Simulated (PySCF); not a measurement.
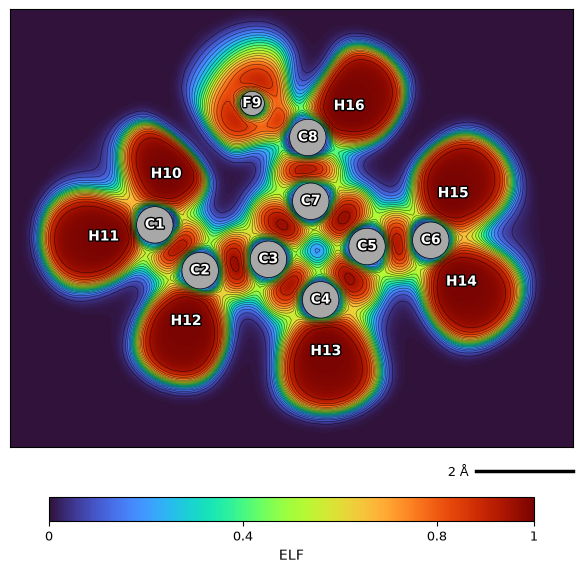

C8H7F. Electron localisation function on the molecular plane. Grey discs cover the atomic cores.

Geometry: GFN2-xTB.

All numbers below come from PBE0/def2-SVPD, SCF density, gas phase in PySCF 2.14.0.

```xyz
16

C     2.5505    1.2119   -0.0130
C     2.0624    0.0014   -0.2793
C     0.6830   -0.3702   -0.1943
C     0.0223   -1.5445   -0.4270
C    -1.2809   -0.9717   -0.0948
C    -2.5340   -1.3963   -0.0439
C    -0.5814    0.3211    0.1661
C    -1.0365    1.4989    0.5520
F    -0.2614    2.5836    0.7460
H     1.9211    2.0263    0.2965
H     3.6025    1.4229   -0.0979
H     2.7240   -0.7994   -0.5893
H     0.3278   -2.5258   -0.7365
H    -2.7881   -2.4136   -0.2890
H    -3.3416   -0.7455    0.2425
H    -2.0773    1.7100    0.7505
```

### What does the map show?

The section cuts through C, F and H sites. C–C (1.32 Å): the ELF peaks at about 0.95 between the atoms: a short, multiple covalent bond. C–F (1.35 Å): the ELF peaks at about 0.85 between the atoms (a shared but strongly polarised pair). C–H (1.07 Å): the ELF climbs to about 1 towards the hydrogen, as it does in any bond to H (a covalent bond by its length). C–C (1.37 Å): the ELF peaks at about 0.95 between the atoms (a covalent bond). C–C (1.43 Å): the ELF peaks at about 0.95 between the atoms; localised, covalent bonding. The ELF also peaks beside F9, away from the bonds: lone-pair regions.

Timing: the TDDFT PBE0/def2-SVPD run behind this (16 atoms in its input) needed 52 s on one thread of Arm Neoverse V1, with a peak memory of 0.93 GiB. The host was shared, so the time is rough.
